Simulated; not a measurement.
## Electronic structure of H₆O₂Si₂···H₂ in real space

```xyz
12

Si    0.6672   -0.0443   -1.4053
O     1.0474    1.5009   -1.0078
O    -0.6907   -0.5564   -0.6653
Si   -1.3886   -0.9950    0.7493
H     0.4168   -0.1632   -2.8616
H     1.8234   -0.8509   -0.9580
H     1.2585    1.2974    1.6537
H     1.1889    1.0005    2.3362
H     0.5009    2.2055   -1.3584
H    -1.8996    0.2066    1.4562
H    -0.4055   -1.6950    1.6167
H    -2.5188   -1.9061    0.4443
```

The reactant side of a reaction path; geometry: PBE0-D4/def2-TZVP.

Level of theory: RKS PBE0-D4/def2-TZVPP.

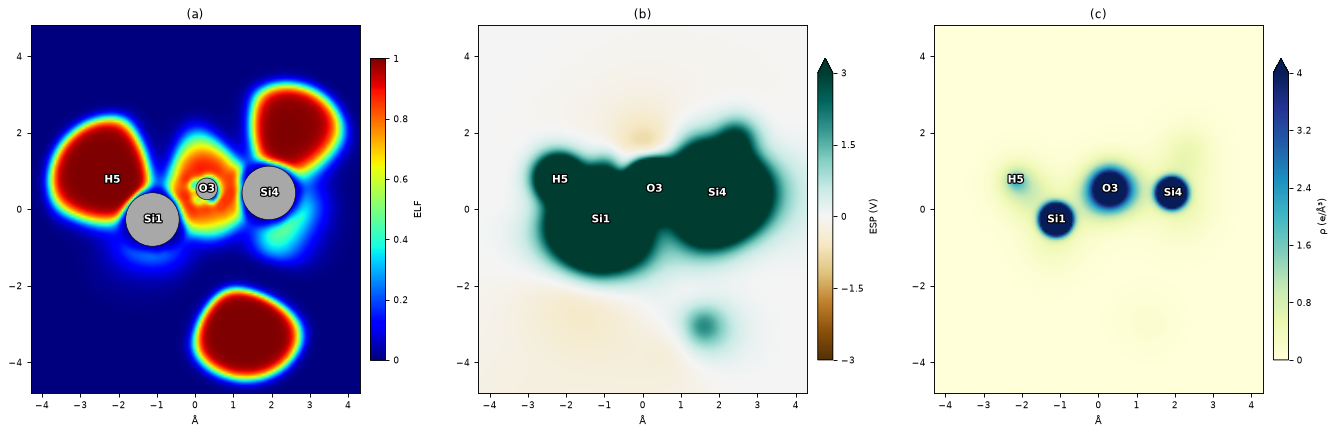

Figure 1. (a) electron localisation function; (b) molecular electrostatic potential; (c) total electron density on the plane of atoms O3, Si1 and H5. Grey discs cover the atomic cores in the ELF map.

What do the fields say about this system?

Answer.
- Atoms in the plane: Si, O and H.
- Si–O (1.63 Å): the density is about 1.2 e/Å³ at the midpoint; the ELF peaks at about 0.85 between the atoms; a polar covalent bond.
- Si–H (1.48 Å): the density is about 0.83 e/Å³ at the midpoint; the ELF climbs to about 1 towards the hydrogen, as it does in any bond to H.
- The ELF also peaks beside O3, away from the bonds: lone-pair regions.
- Outside the dense part of the complex the potential is most negative (−0.8 V) near O3.

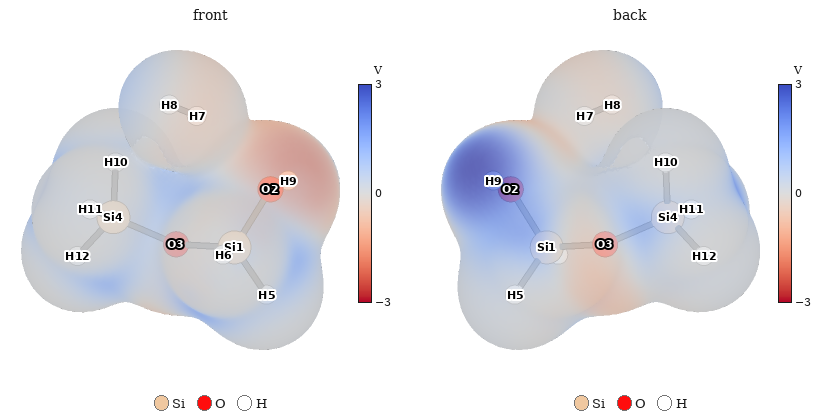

Figure 2. The molecular electrostatic potential painted on the density surface at 0.002 e/bohr³, seen from the front and from behind; the colour scale runs from red (negative) to blue (positive).

Where is the surface potential most negative and most positive?

Answer. The most negative region (about −1.2 V, or −28 kcal/mol for a unit charge) lies over O2, the most positive (about +2.7 V, or +62 kcal/mol for a unit charge) over H9. O2 is a likely acceptor of a hydrogen bond.

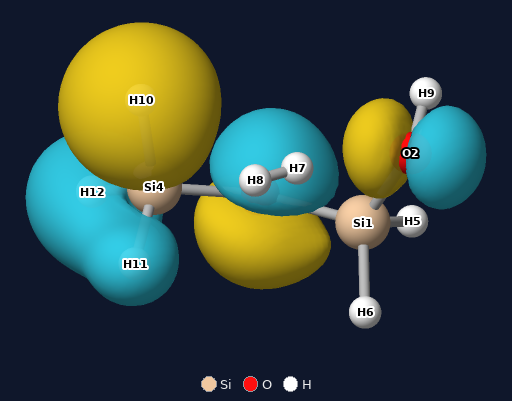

Figure 3. The HOMO−1 at ±0.08 Å⁻³ᐟ² (yellow and cyan are the two phases), seen from one side.

Where does this orbital lie, and at what energy?

Answer. Its weight (Hirshfeld) is mainly on O3 (about 30 %), Si4 (about 25 %), H10 (about 20 %), H12 (about 10 %) and O2 (about 10 %). Its energy is −8.97 eV.

The PBE0-D4/def2-TZVPP run behind this (12 atoms in its input) took 2.7 s (wall time) on 4 threads of Arm Neoverse V2. The command was `dft run in.yaml --threads 4 --pin off --events-out ev --progress --plain --max-ram 9574MiB`. The host was shared with other jobs. The program was a development build.
